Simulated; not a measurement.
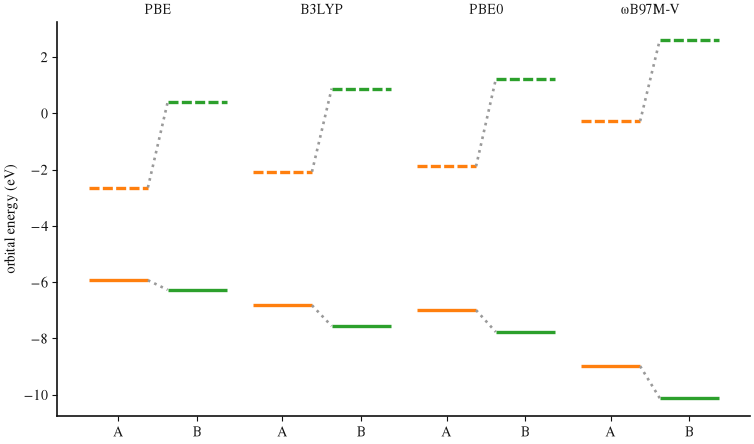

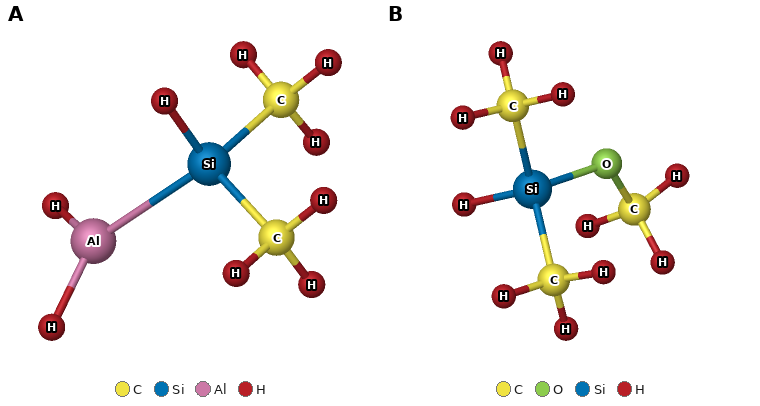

One change: A, C₂H₉AlSi (SMILES C[SiH](C)[AlH2]), becomes B, C₃H₁₀OSi (SMILES CO[SiH](C)C). AlH₂ on Si is replaced by CH₃O (bound through O). HOMO (solid) and LUMO (dashed) computed in def2-TZVPP at PBE0-D4/def2-TZVP geometries, both minima by their frequencies, gas phase. Empty levels above zero depend strongly on the basis.

Q: What does the change do to HOMO and LUMO?

A: PBE: the HOMO falls by 0.34 eV, the LUMO rises by 3.02 eV, and the separation goes from 3.29 to 6.66 eV. B3LYP: the HOMO falls by 0.74 eV, the LUMO rises by 2.95 eV, and the separation goes from 4.75 to 8.44 eV. PBE0: the HOMO falls by 0.78 eV, the LUMO rises by 3.09 eV, and the separation goes from 5.11 to 8.97 eV. ωB97M-V: the HOMO falls by 1.14 eV, the LUMO rises by 2.89 eV, and the separation goes from 8.70 to 12.74 eV.

Q: Do the functionals agree on the effect?

A: They agree on the direction for both levels; the HOMO shift lies between −1.14 and −0.34 eV and the LUMO shift between 2.89 and 3.09 eV, while the separations themselves differ by up to 6.1 eV between functionals.

Caveats: one conformer of each flexible molecule.
